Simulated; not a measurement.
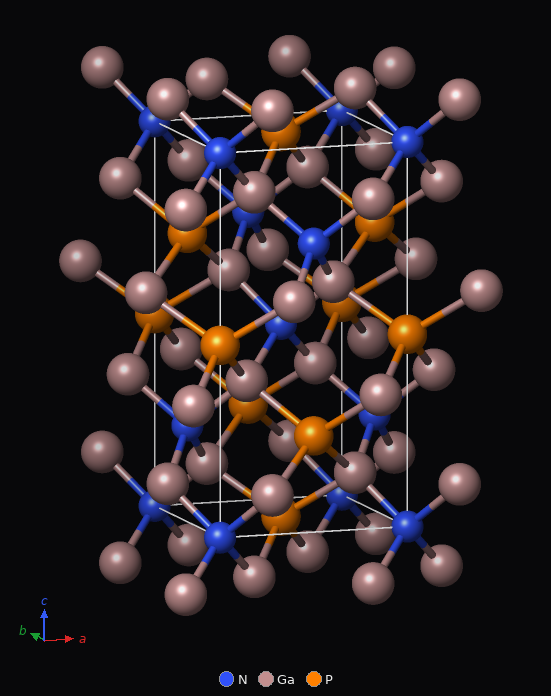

A ball-and-stick rendering, viewed slightly off an axis. The box is the conventional unit cell; atoms on or close to its faces, edges and corners are drawn wherever they repeat. Outside the box, the atoms bonded to those within are drawn.

Ga2PN, space group I-42d (No. 122), a = 4.990 Å, b = 4.990 Å, c = 9.815 Å, α = 90.00°, β = 90.00°, γ = 90.00°. Origin of the cell: a structure type filled with these elements by a generator (whether the compound takes this form wasn't checked). Earlier steps of the study may have refined or changed the cell and positions. It was run through an electronic-structure code as a DFT input.

This one geometry was computed with an electronic-structure code (DFT, plane waves, PAW) at five levels of theory: PBE, r2SCAN, PBE with spin-orbit coupling, PBE0 and HSE06. It was relaxed beforehand with r2SCAN.

> Which level gives the highest pressure at this volume, and what does that say about its equilibrium volume?

Highest: PBE (3.7 GPa) and PBE with spin-orbit coupling (3.7 GPa), which points to the largest equilibrium volume. Lowest, with the smallest volume: r2SCAN (0.0 GPa), PBE0 (0.0 GPa) and HSE06 (0.2 GPa). Levels within 0.5 GPa of each other can't be told apart.

> How does the band gap change with the level of theory?

PBE with spin-orbit coupling: a gap of 1.35 eV, direct; PBE: a gap of 1.35 eV, direct; r2SCAN: a gap of 1.77 eV, direct; HSE06: a gap of 2.34 eV, direct; PBE0: a gap of 3.00 eV, direct.

> Collect the results in a table.

| level | cutoff (eV) | k-mesh of the run's cell | gap (eV) | pressure (GPa) |
| --- | --- | --- | --- | --- |
| PBE | 420 | 8×8×8 | 1.35 | 3.7 |
| r2SCAN | 500 | 8×8×8 | 1.77 | 0.0 |
| PBE with spin-orbit coupling | 420 | 8×8×8 | 1.35 | 3.7 |
| PBE0 | 420 | 4×4×4 | 3.00 | 0.0 |
| HSE06 | 420 | 4×4×4 | 2.34 | 0.2 |

Gaps are taken on the k-mesh, the band path or extra points of each run.

Cost: 5 timed runs behind this (inputs of 8 atoms) needed 18 to 96 s of wall time each (median 26 s), on 2 threads of AMD EPYC 7R13 (Zen 3), plus one NVIDIA H100 GPU for 3 of the runs. Among them: PBE band structure, 18 s on 2 threads; r2SCAN single point, 26 s on 2 threads; HSE06 single point, 58 s on one NVIDIA H100 GPU, with 2 threads; PBE0 single point, 96 s on one NVIDIA H100 GPU, with 2 threads. The times give a sense of scale, and aren't a controlled comparison. The hosts were shared, and the program was a development build.
